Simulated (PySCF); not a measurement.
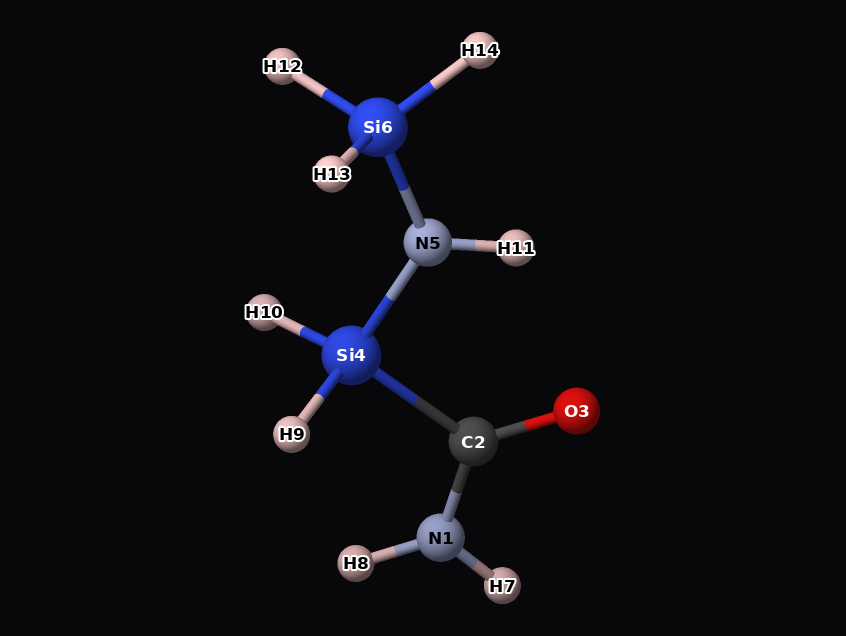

The geometry was computed by an optimisation with GFN2-xTB. No frequency run is at hand to confirm it as a minimum. Properties computed with B3LYP/pcJ-1 indirect spin-spin coupling, non-relativistic, gas phase (PySCF 2.14.0). Isotopes: 13C, 1H, 15N, 17O, 29Si.

Give the spin–spin coupling constants of these pairs, with the number of bonds between them: Si4/N5, N5/H11, Si6/H14, Si6/H13, Si4/H11.

```tsv
pair	bonds apart	J (Hz)
Si4, N5	1	19.4
N5, H11	1	−81.8
Si6, H14	1	−224.4
Si6, H13	1	−219.8
Si4, H11	2	1.6
```

The geometry is semi-empirical. Around Si such bond lengths and angles can be off by a tenth of an ångström or more and by several degrees, and values that hang on the shape move with them.

Time and hardware: the B3LYP/pcJ-1 indirect spin-spin coupling run behind this (14 atoms in its input) took 1.9 min of wall time on one thread of Arm Neoverse N1, with a peak memory of 1 GiB. The host was shared, so the time is rough.
